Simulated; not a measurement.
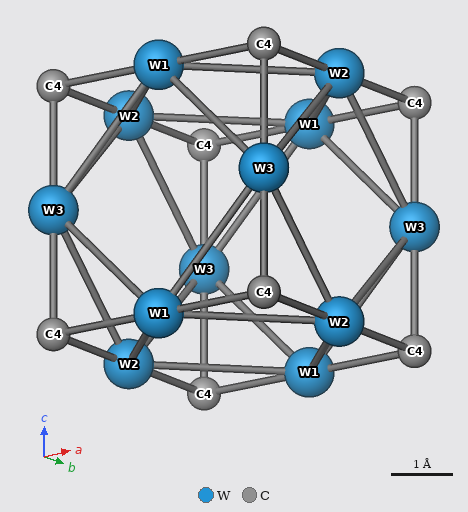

This is the input geometry for a relaxation of solid W₃C (a generated structure, set up in Pm-3m) (coarse preliminary run). A ball-and-stick model of the cell of the calculation, seen from a free direction.

The calculation used DFT PBE, scalar-relativistic, plane waves, PAW.

Input
```yaml
crystal:
  lattice:
    - [4.27838009, 0.0, 0.0]
    - [0.0, 4.27838009, 0.0]
    - [0.0, 0.0, 4.27838009]
  atoms:
    - { symbol: W, position: [0.5, 0.0, 0.0] }
    - { symbol: W, position: [0.0, 0.5, 0.0] }
    - { symbol: W, position: [0.0, 0.0, 0.5] }
    - { symbol: C, position: [0.0, 0.0, 0.0] }
basis:
  ecutwfc: 420
kpoints:
  mp_grid: { grid: [4, 4, 4] }
hamiltonian:
  xc: pbe
scf:
  occupations: { method: gaussian, width: 0.1 }
  lower_state_search: "off"
output:
  forces: true
  stress: true
  eigenvalues: true
relax:
  adjacent_minimum: "off"
  f_tol: 0.04
  max_steps: 70
  cell: { stress_tol: 0.4 }
```

Run as
```bash
dft run input.yaml --threads 1 --pin off --max-ram 2560MiB --backend cpu --events-out ev --progress --plain --runs-dir out
```

Where does the relaxation end?

No atom moves by more than 0.005 Å relative to the cell. The volume changes by −11.7 %, with a = b = c 4.278 → 4.104 Å (−4.1 %). Some distances before and after: W1–W2 3.025 → 2.902 Å, W1–C4 2.139 → 2.052 Å. The space group stays Pm-3m (No. 221). The energy falls by 0.689 eV per cell of the calculation in 3 accepted moves (4 points after the start). All forces vanish by symmetry, so only the cell relaxes. The pressure goes from −21.44 to −0.08 GPa. The SCF was repeated once at an unchanged geometry on a basis and grid sized afresh for the cell, which shifted the energy by 4.6 meV per cell of the calculation at most.

The structure at the end:

```
CELL_PARAMETERS angstrom
4.10398 0.00000 0.00000
0.00000 4.10398 0.00000
0.00000 0.00000 4.10398
ATOMIC_POSITIONS crystal
W 0.50000 0.00000 0.00000
W 0.00000 0.50000 0.00000
W 0.00000 0.00000 0.50000
C 0.00000 0.00000 0.00000
```

After the run, drawn alike:

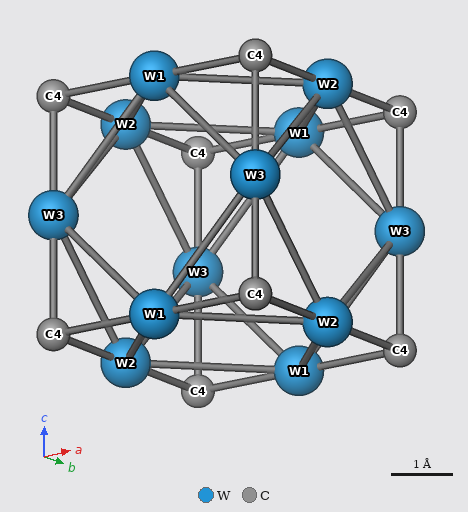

Run time: the PBE cell relaxation behind this (4 atoms in its input) took 16 s on one thread of Intel Xeon at 2.5 GHz (Skylake/Cascade Lake), with a peak memory of 0.35 GiB. The host was shared, and the program was a development build.
